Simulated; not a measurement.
**MgS: the cell at several levels of theory**

How does the equilibrium cell of MgS in the wurtzite structure depend on the functional? It is relaxed with PBE, r2SCAN, PBEsol, LDA and HSE06. This is a trial cell built on a prototype, not taken from a measured structure, and it needn't be the compound's ground state.

Code: an electronic-structure code. PAW datasets, plane waves, zero pressure. The calculation is spin-unpolarised, and the structure need not be a phase that has been made.

## 1. The cell

This is the cell as the run starts from it, not yet at rest; its lengths are not the crystal's.

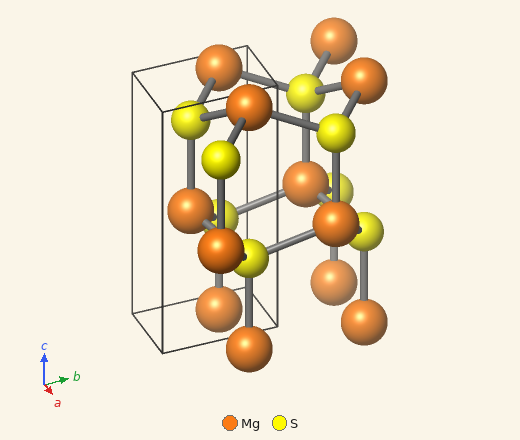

The cell seen slightly off an axis (magnesium orange, sulfur yellow). 2×2×1 cells are drawn.

Structure file:

```xyz
4
Lattice="3.8305 0.0000 0.0000 -1.9153 3.3173 0.0000 0.0000 0.0000 6.2552" Properties=species:S:1:pos:R:3 pbc="T T T"
Mg    0.0000    2.2115    0.0000
Mg    1.9153    1.1058    3.1276
S     0.0000    2.2115    2.3457
S     1.9153    1.1058    5.4733
```

## 2. Relaxation with PBE

The input, input.yaml:

```yaml
crystal:
  lattice:
    - [3.8305120598, 0.0, 0.0]
    - [-1.9152560299, 3.3173207533, 0.0]
    - [0.0, 0.0, 6.2552261936]
  atoms:
    - { symbol: Mg, position: [0.3333333333, 0.6666666667, 0.0] }
    - { symbol: Mg, position: [0.6666666667, 0.3333333333, 0.5] }
    - { symbol: S, position: [0.3333333333, 0.6666666667, 0.375] }
    - { symbol: S, position: [0.6666666667, 0.3333333333, 0.875] }
kpoints:
  mp_grid: { grid: [12, 12, 4] }
hamiltonian:
  xc: pbe
scf:
  occupations: { method: fermi_dirac, width: 0.02 }
relax:
  f_tol: 0.005
  cell: {}
```

Command:

```
$ dft run input.yaml --threads 2 --pin off --max-ram 2211MiB --backend cpu --events-out ev --progress --plain --runs-dir out
```

Log:

```text
Warning: RAYON_NUM_THREADS=2 ignored (pool sized by the plan → 2); use --threads N
Engine: dft, aarch64-unknown-linux-gnu
Pseudopotentials: kind: paw
Pseudopotential: Mg, paw, valence charge 10, recommended cutoff 420 eV (normal), Mg.paw
Pseudopotential: S, paw, valence charge 6, recommended cutoff 420 eV (normal), S.paw
Functional definition: PBE
  parameter kappa = 0.804
  parameter beta = 0.06672455060314922
  exchange = pbe_x(kappa = kappa, mu = beta*pi^2/3)
  correlation = pbe_c(beta = beta)
Crystal: 4 atoms, lattice volume = 79.485 Å³
Basis set: ecut = 420 eV, 1545 PW (Γ), exchange–correlation on 54×54×90 points (8 copies of the dense FFT grid, shifted against one another)
Bands: 20, of which v1, the nominal top of the filled ones, is band 16 counted from 1 (15 counted from 0)
Symmetry: 12 space group operations
Space group: P63mc (ITA 186), of the structure as read, at distance tolerance 4.3e-5 Å
k-points: 57 of 576 (time reversal used)
Non-local potential: Mg, projectors of the file, l = 0: 3, l = 1: 2, l = 2: 1
Non-local potential: S, projectors of the file, l = 0: 2, l = 1: 2, l = 2: 2
PAW form: soft (Blöchl's): semilocal exchange-correlation on the pseudo side does not see the compensation charge
PAW one-centre angular grid: Mg, 110 points (default); XC on 64 Gauss nodes
PAW one-centre angular grid: S, 110 points (default); XC on 64 Gauss nodes
Initial density: superposition of atomic densities (neutral atoms: chi_scale 0, normalization atom), corrected by the library's trained network
Initial wavefunctions: pseudopotential atomic-orbital guess
Functional: x = pbe(κ = 0.804, μ = 0.2195149727645171), c = pbe(β = 0.06672455060314922)
SCF iter   1: F=—  HF=-5657.072911 eV  |F-HF|=—  |Δ(HF+E_count)|=         —  Δρ=6.07e-4  dr2=2.26e-4  ethr=1.77e-3  ⟨swp⟩=6.4  Hψ=5717  notcnv=0
preconditioner: auto → Resta (q_TF=auto, 2.344 Å⁻¹)  ε∞=3.6  [insulator: Δε(μ)=4.231 eV  Ē_g=10.353 eV  σ=0.020 eV  W_gap=1.00  n_scr=22 (ndim 8)  ℏωp=16.7 eV  f_vac=0.019  D(μ)=0.00/eV (n_scr^D=0)  ε∞_Penn≈3.6]
SCF iter   2: F=—  HF=-5657.068668 eV  |F-HF|=—  |Δ(HF+E_count)|=   4.24e-3  Δρ=3.26e-4  dr2=7.80e-5  ethr=7.06e-7  ⟨swp⟩=3.0  Hψ=2830  notcnv=0
SCF iter   3: F=—  HF=-5657.068552 eV  |F-HF|=—  |Δ(HF+E_count)|=   1.16e-4  Δρ=1.77e-4  dr2=2.69e-5  ethr=2.44e-7  ⟨swp⟩=3.0  Hψ=2209  notcnv=0
SCF iter   4: F=—  HF=-5657.068591 eV  |F-HF|=—  |Δ(HF+E_count)|=   3.86e-5  Δρ=5.21e-5  dr2=2.04e-6  ethr=8.42e-8  ⟨swp⟩=2.1  Hψ=1955  notcnv=0
SCF iter   5: F=—  HF=-5657.068592 eV  |F-HF|=—  |Δ(HF+E_count)|=   1.00e-6  Δρ=2.15e-5  dr2=2.40e-7  ethr=6.38e-9  ⟨swp⟩=2.1  Hψ=1539  notcnv=0
SCF iter   6: F=-5657.068592 eV  HF=-5657.068592 eV  |F-HF|=6.74e-9  |Δ(HF+E_count)|=   1.18e-8  Δρ=4.97e-6  dr2=1.72e-8  ethr=3.13e-10  ⟨swp⟩=4.0  Hψ=3762  notcnv=0
SCF 1 converged in 6 iterations: F = -5657.068592 eV  dr2 = 1.72e-8
relax step   1: F+E_penalty+E_count = -5657.06859167 eV  Δ(F+E_penalty+E_count) = +0.000e0 eV  max|allowed force component| = 6.824e-2 eV/Å  Δτ_max = 0.0000 Å  P = +11.336 GPa  Ω = 79.485 Å³  (6 SCF iters, dr2 threshold 1.00e-7 eV, accepted)
Crystal: 4 atoms, lattice volume = 87.017 Å³
Basis set: ecut = 420 eV, 1737 PW (Γ), exchange–correlation on 54×54×90 points (8 copies of the dense FFT grid, shifted against one another)
Initial density: handed on by an earlier stage of this run
Initial wavefunctions: those handed on with the density
iter 1 solved again at ethr=6.45e-5 eV; its pass at ethr=3.10e-3 eV (dr2=2.06e-2 eV) is discarded
SCF iter   1: F=—  HF=-5657.418945 eV  |F-HF|=—  |Δ(HF+E_count)|=         —  Δρ=3.55e-3  dr2=1.99e-2  ethr=6.45e-5  ⟨swp⟩=1.0  Hψ=6554  notcnv=0
preconditioner: auto → Resta (q_TF=auto, 2.309 Å⁻¹)  ε∞=3.5  [insulator: Δε(μ)=3.748 eV  Ē_g=9.999 eV  σ=0.020 eV  W_gap=1.00  n_scr=22 (ndim 8)  ℏωp=15.9 eV  f_vac=0.049  D(μ)=0.00/eV (n_scr^D=0)  ε∞_Penn≈3.5]
SCF iter   2: F=—  HF=-5657.414225 eV  |F-HF|=—  |Δ(HF+E_count)|=   4.72e-3  Δρ=1.99e-3  dr2=6.62e-3  ethr=6.23e-5  ⟨swp⟩=3.0  Hψ=1777  notcnv=0
SCF iter   3: F=—  HF=-5657.414084 eV  |F-HF|=—  |Δ(HF+E_count)|=   1.41e-4  Δρ=4.75e-4  dr2=4.12e-4  ethr=2.07e-5  ⟨swp⟩=2.0  Hψ=1708  notcnv=0
SCF iter   4: F=—  HF=-5657.414468 eV  |F-HF|=—  |Δ(HF+E_count)|=   3.84e-4  Δρ=1.19e-4  dr2=1.45e-5  ethr=1.29e-6  ⟨swp⟩=2.0  Hψ=1787  notcnv=0
SCF iter   5: F=—  HF=-5657.414475 eV  |F-HF|=—  |Δ(HF+E_count)|=   7.07e-6  Δρ=2.41e-5  dr2=5.77e-7  ethr=4.53e-8  ⟨swp⟩=2.2  Hψ=1666  notcnv=0
SCF iter   6: F=-5657.414477 eV  HF=-5657.414477 eV  |F-HF|=9.16e-8  |Δ(HF+E_count)|=   2.28e-6  Δρ=8.02e-6  dr2=6.43e-8  ethr=1.25e-9  ⟨swp⟩=4.8  Hψ=3762  notcnv=0
SCF 2 converged in 6 iterations: F = -5657.414477 eV  dr2 = 6.43e-8
relax step   2: F+E_penalty+E_count = -5657.41447742 eV  Δ(F+E_penalty+E_count) = -3.459e-1 eV  max|allowed force component| = 4.997e-2 eV/Å  Δτ_max = 0.0077 Å  P = +3.777 GPa  Ω = 87.017 Å³  energy of the carried Pulay correction = -2.401e-4 eV  (6 SCF iters, dr2 threshold 4.00e-7 eV, accepted)
Crystal: 4 atoms, lattice volume = 91.346 Å³
Basis set: ecut = 420 eV, 1785 PW (Γ), exchange–correlation on 54×54×90 points (8 copies of the dense FFT grid, shifted against one another)
iter 1 solved again at ethr=1.72e-5 eV; its pass at ethr=3.10e-3 eV (dr2=5.50e-3 eV) is discarded
SCF iter   1: F=—  HF=-5657.475177 eV  |F-HF|=—  |Δ(HF+E_count)|=         —  Δρ=1.85e-3  dr2=5.32e-3  ethr=1.72e-5  ⟨swp⟩=1.8  Hψ=6495  notcnv=0
preconditioner: auto → Resta (q_TF=auto, 2.291 Å⁻¹)  ε∞=3.5  [insulator: Δε(μ)=3.461 eV  Ē_g=9.810 eV  σ=0.020 eV  W_gap=1.00  n_scr=22 (ndim 8)  ℏωp=15.5 eV  f_vac=0.048  D(μ)=0.00/eV (n_scr^D=0)  ε∞_Penn≈3.5]
SCF iter   2: F=—  HF=-5657.473962 eV  |F-HF|=—  |Δ(HF+E_count)|=   1.21e-3  Δρ=1.06e-3  dr2=1.87e-3  ethr=1.66e-5  ⟨swp⟩=2.1  Hψ=1387  notcnv=0
SCF iter   3: F=—  HF=-5657.473912 eV  |F-HF|=—  |Δ(HF+E_count)|=   4.97e-5  Δρ=2.37e-4  dr2=1.10e-4  ethr=5.85e-6  ⟨swp⟩=2.0  Hψ=1704  notcnv=0
SCF iter   4: F=—  HF=-5657.473985 eV  |F-HF|=—  |Δ(HF+E_count)|=   7.26e-5  Δρ=6.99e-5  dr2=5.42e-6  ethr=3.43e-7  ⟨swp⟩=2.0  Hψ=1604  notcnv=0
SCF iter   5: F=-5657.474002 eV  HF=-5657.474001 eV  |F-HF|=6.98e-7  |Δ(HF+E_count)|=   1.59e-5  Δρ=1.56e-5  dr2=2.41e-7  ethr=1.25e-9  ⟨swp⟩=3.0  Hψ=4781  notcnv=0
SCF 3 converged in 5 iterations: F = -5657.474002 eV  dr2 = 2.41e-7
relax step   3: F+E_penalty+E_count = -5657.47400151 eV  Δ(F+E_penalty+E_count) = -5.952e-2 eV  max|allowed force component| = 1.602e-2 eV/Å  Δτ_max = 0.0078 Å  P = +0.651 GPa  Ω = 91.346 Å³  energy of the carried Pulay correction = -3.686e-4 eV  (5 SCF iters, dr2 threshold 4.00e-7 eV, accepted)
Crystal: 4 atoms, lattice volume = 92.304 Å³
Basis set: ecut = 420 eV, 1797 PW (Γ), exchange–correlation on 54×54×90 points (8 copies of the dense FFT grid, shifted against one another)
iter 1 solved again at ethr=7.93e-7 eV; its pass at ethr=3.10e-3 eV (dr2=2.54e-4 eV) is discarded
SCF iter   1: F=—  HF=-5657.476226 eV  |F-HF|=—  |Δ(HF+E_count)|=         —  Δρ=4.11e-4  dr2=2.43e-4  ethr=7.93e-7  ⟨swp⟩=2.0  Hψ=6382  notcnv=0
preconditioner: auto → Resta (q_TF=auto, 2.287 Å⁻¹)  ε∞=3.5  [insulator: Δε(μ)=3.390 eV  Ē_g=9.767 eV  σ=0.020 eV  W_gap=1.00  n_scr=22 (ndim 8)  ℏωp=15.5 eV  f_vac=0.042  D(μ)=0.00/eV (n_scr^D=0)  ε∞_Penn≈3.5]
SCF iter   2: F=—  HF=-5657.476155 eV  |F-HF|=—  |Δ(HF+E_count)|=   7.15e-5  Δρ=2.37e-4  dr2=8.78e-5  ethr=7.61e-7  ⟨swp⟩=1.5  Hψ=1308  notcnv=0
SCF iter   3: F=—  HF=-5657.476155 eV  |F-HF|=—  |Δ(HF+E_count)|=   6.71e-7  Δρ=5.27e-5  dr2=5.28e-6  ethr=2.74e-7  ⟨swp⟩=2.1  Hψ=1502  notcnv=0
SCF iter   4: F=-5657.476161 eV  HF=-5657.476160 eV  |F-HF|=7.40e-7  |Δ(HF+E_count)|=   4.65e-6  Δρ=1.69e-5  dr2=3.32e-7  ethr=1.25e-9  ⟨swp⟩=3.0  Hψ=5133  notcnv=0
SCF 4 converged in 4 iterations: F = -5657.476161 eV  dr2 = 3.32e-7
relax step   4: F+E_penalty+E_count = -5657.47616068 eV  Δ(F+E_penalty+E_count) = -2.159e-3 eV  max|allowed force component| = 3.870e-3 eV/Å  Δτ_max = 0.0024 Å  P = +0.050 GPa  Ω = 92.304 Å³  energy of the carried Pulay correction = -3.961e-4 eV  (4 SCF iters, dr2 threshold 4.00e-7 eV, accepted)
Crystal: 4 atoms, lattice volume = 92.384 Å³
iter 1 solved again at ethr=1.14e-8 eV; its pass at ethr=3.10e-3 eV (dr2=3.66e-6 eV) is discarded
SCF iter   1: F=—  HF=-5657.476192 eV  |F-HF|=—  |Δ(HF+E_count)|=         —  Δρ=5.01e-5  dr2=3.53e-6  ethr=1.14e-8  ⟨swp⟩=2.0  Hψ=6215  notcnv=0
preconditioner: auto → Resta (q_TF=auto, 2.286 Å⁻¹)  ε∞=3.5  [insulator: Δε(μ)=3.382 eV  Ē_g=9.764 eV  σ=0.020 eV  W_gap=1.00  n_scr=22 (ndim 8)  ℏωp=15.5 eV  f_vac=0.040  D(μ)=0.00/eV (n_scr^D=0)  ε∞_Penn≈3.5]
SCF iter   2: F=—  HF=-5657.476174 eV  |F-HF|=—  |Δ(HF+E_count)|=   1.79e-5  Δρ=3.03e-5  dr2=1.40e-6  ethr=1.10e-8  ⟨swp⟩=1.4  Hψ=1266  notcnv=0
SCF iter   3: F=—  HF=-5657.476175 eV  |F-HF|=—  |Δ(HF+E_count)|=   9.23e-7  Δρ=6.07e-6  dr2=6.85e-8  ethr=4.36e-9  ⟨swp⟩=2.1  Hψ=1520  notcnv=0
SCF iter   4: F=-5657.476175 eV  HF=-5657.476175 eV  |F-HF|=6.14e-9  |Δ(HF+E_count)|=   1.24e-7  Δρ=1.55e-6  dr2=2.56e-9  ethr=2.98e-11  ⟨swp⟩=3.4  Hψ=4713  notcnv=0
SCF 5 converged in 4 iterations: F = -5657.476175 eV  dr2 = 2.56e-9
relax step   5: F+E_penalty+E_count = -5657.47617540 eV  Δ(F+E_penalty+E_count) = -1.472e-5 eV  max|allowed force component| = 8.749e-5 eV/Å  Δτ_max = 0.0005 Å  P = +0.002 GPa  Ω = 92.384 Å³  energy of the carried Pulay correction = -3.984e-4 eV  (4 SCF iters, dr2 threshold 9.53e-9 eV, accepted)
Basis set: ecut = 420 eV, 1797 PW (Γ), exchange–correlation on 60×60×90 points (8 copies of the dense FFT grid, shifted against one another)
Initial wavefunctions: pseudopotential atomic-orbital guess (no wavefunctions were taken with the density)
iter 1 solved again at ethr=6.22e-7 eV; its pass at ethr=3.10e-3 eV (dr2=1.99e-4 eV) is discarded
SCF iter   1: F=—  HF=-5657.476817 eV  |F-HF|=—  |Δ(HF+E_count)|=         —  Δρ=8.36e-5  dr2=3.10e-7  ethr=6.22e-7  ⟨swp⟩=3.0  Hψ=8473  notcnv=0
eigensolver tolerance schedule: the retry pair's looser diagonalisation over-reported the residual by 641.45 of it (diagonalisation noise at 0.15 of the residual, at the tolerance the schedule requests for it); recorded, not acted on — ethr = c·dr2/N_el stays at c = 1.0e-1
preconditioner: auto → Resta (q_TF=auto, 2.286 Å⁻¹)  ε∞=3.5  [insulator: Δε(μ)=3.381 eV  Ē_g=9.763 eV  σ=0.020 eV  W_gap=1.00  n_scr=22 (ndim 8)  ℏωp=15.5 eV  f_vac=0.040  D(μ)=0.00/eV (n_scr^D=0)  ε∞_Penn≈3.5]
SCF iter   2: F=—  HF=-5657.476877 eV  |F-HF|=—  |Δ(HF+E_count)|=   6.02e-5  Δρ=4.31e-5  dr2=8.71e-8  ethr=9.69e-10  ⟨swp⟩=2.0  Hψ=1866  notcnv=0
SCF iter   3: F=—  HF=-5657.476906 eV  |F-HF|=—  |Δ(HF+E_count)|=   2.83e-5  Δρ=2.29e-6  dr2=3.07e-9  ethr=2.72e-10  ⟨swp⟩=2.0  Hψ=1604  notcnv=0
SCF iter   4: F=—  HF=-5657.476906 eV  |F-HF|=—  |Δ(HF+E_count)|=   2.81e-8  Δρ=5.57e-7  dr2=1.98e-10  ethr=9.58e-12  ⟨swp⟩=2.0  Hψ=1584  notcnv=0
SCF iter   5: F=-5657.476906 eV  HF=-5657.476906 eV  |F-HF|=1.19e-10  |Δ(HF+E_count)|=  9.82e-10  Δρ=1.38e-7  dr2=2.44e-11  ethr=1.00e-12  ⟨swp⟩=5.0  Hψ=4379  notcnv=0
SCF 6 converged in 5 iterations: F = -5657.476906 eV  dr2 = 2.44e-11
relax step   6: F+E_penalty+E_count = -5657.47690575 eV  Δ(F+E_penalty+E_count) = -7.303e-4 eV  max|allowed force component| = 8.528e-5 eV/Å  Δτ_max = 0.0000 Å  P = +0.017 GPa  Ω = 92.384 Å³  stress off target by 1.95e-2 GPa  SCF on the basis re-selected at this cell (its energy is not comparable with the rows above)  (5 SCF iters)
basis re-selected at this cell: Δ(F+E_penalty+E_count) = -7.303e-4 eV, ΔP = +0.015 GPa vs the last step (what re-selecting the basis moved, of the pressure what is left beyond the Pulay correction that the steps carried, after the strain that the cell walked since its last selection, with what the two solves' SCF thresholds leave and, on support functions, any second-order correction that the steps lacked; it is no measure of the basis error at this ecutwfc). The dense FFT grid was sized anew with the basis: this SCF ran on 30×30×45 points, the steps before it on 27×27×45, so part of this shift can come from that change (see relax.cell in the input reference). This SCF's stress stands 1.95e-2 GPa from its target on what of the cell is left free (relax.cell.stress_tol is 5.00e-2 GPa) and its largest allowed force component is 8.53e-5 eV/Å (relax.f_tol is 5.00e-3 eV/Å): within both
SCF converged after 5 iterations
Free energy (F): -5657.476906 eV
Harris-Foulkes:  -5657.476906 eV  (|F-HF|=1.19e-10)
Internal energy: -5657.476906 eV  (E = F + TS)
E sigma→0 (E₀):  -5657.476906 eV
Fermi energy:    4.780672 eV
--- Per-component energies (eV) ---
  E_band       = -745.118384
  E_kinetic    = 367.513173
  E_local      = -3789.436698  (includes V_loc(G=0)·N_el)
  E_nonlocal   = 247.116075
  E_hartree    = 1373.812717
  E_xc         = -253.891175
  E_vxc        = -251.795962  (∫ρ·V_xc dr)
  E_paw        = -1785.639942  (= ΣΔE_a)
  E_vpaw       = -66.140548  (= ΣTr[D̂ρ^β])
  E_aug_tail   = -0.000003  (compensation charges beyond the density's cutoff)
  E_ewald      = -1816.951053
  E_smearing   = -0.000000  (= −TS)
  E_closure    = 0.000000  (closes the sum)
  Σ components = -5657.476906   (vs F -5657.476906, Δ=0.00e0)
--- Forces (eV/Å), atoms counted from 1 ---
  atom   1  Mg    -0.00000000     0.00000000    -0.00008620
  atom   2  Mg     0.00000000    -0.00000000    -0.00008620
  atom   3  S     -0.00000000     0.00000000     0.00008435
  atom   4  S      0.00000000    -0.00000000     0.00008435
  max |Σ_I F_I| component: 3.69e-6 eV/Å
--- Stress (GPa, compression-positive) ---
        0.019529       0.000000       0.000000
        0.000000       0.019529      -0.000000
        0.000000      -0.000000       0.013112
  P = ⅓ Tr σ = 0.0174 GPa (0.174 kbar)
--- Relaxed structure (5 steps of the walk, 5 accepted, 1 SCFs on fresh bases) ---
  F+E_penalty+E_count = -5657.47690575 eV   max|allowed force component| = 8.528e-5 eV/Å   (the final SCF, on the basis selected at the relaxed cell)
  cell:  # Å, volume = 92.3838 Å³
    - [4.053779650986934, -4.1312803396928645e-18, -6.8085183216828086e-18]
    - [-2.026889825493467, 3.5106761590991002, 3.404259160841406e-18]
    - [-1.1118310419195442e-17, 3.753393812919648e-33, 6.491499241135908]
  atoms:
    - { symbol: Mg, position: [0.3333333333333332, 0.6666666666666664, -0.002940951219191111] }
    - { symbol: Mg, position: [0.6666666666666664, 0.3333333333333332, 0.49705904878080887] }
    - { symbol: S, position: [0.3333333333333332, 0.6666666666666664, 0.377940951219191] }
    - { symbol: S, position: [0.6666666666666664, 0.3333333333333332, 0.8779409512191911] }
```

It took 21 s on 2 threads of Arm Neoverse V1, shared host; peak memory 0.38 GiB.

Step by step:

```tsv
step	energy change (meV/atom)	largest force (eV/Å)	pressure (GPa)	volume (Å³/atom)
1	0.0	0.0682	11.34	19.871
2	-86.5	0.0500	3.78	21.754
3	-101.4	0.0160	0.65	22.837
4	-101.9	0.0039	0.05	23.076
5	-101.9	0.0001	0.00	23.096
6	-102.1	0.0001	0.02	23.096
```

Step 6 solves the same cell on a plane-wave basis chosen anew, so the energy can jump there without a move.

The table lists every geometry solved, with passes on a fresh basis, whose energies don't compare exactly with the rows above.

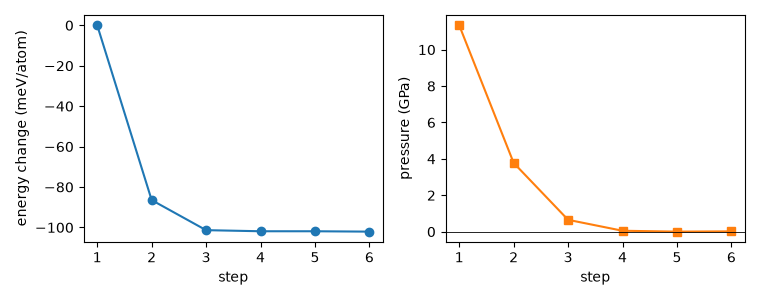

Energy (left) and pressure (right) by step.

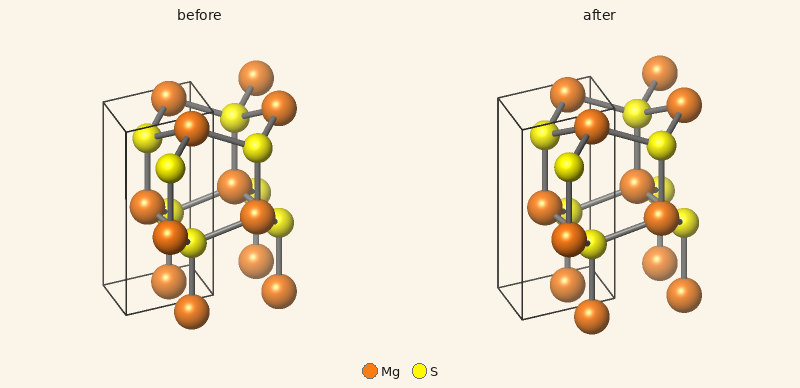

Start and end of the relaxation side by side.

|  | before | after | change |
| --- | --- | --- | --- |
| a (Å) | 3.831 | 4.054 | +5.83 % |
| c (Å) | 6.255 | 6.491 | +3.78 % |
| volume (Å³/atom) | 19.871 | 23.096 | +16.23 % |
| shortest distance (Å) | 2.346 | 2.465 | +5.08 % |
| space group | P6_3mc | P6_3mc | same |

(Continued in part 2 of 4.)
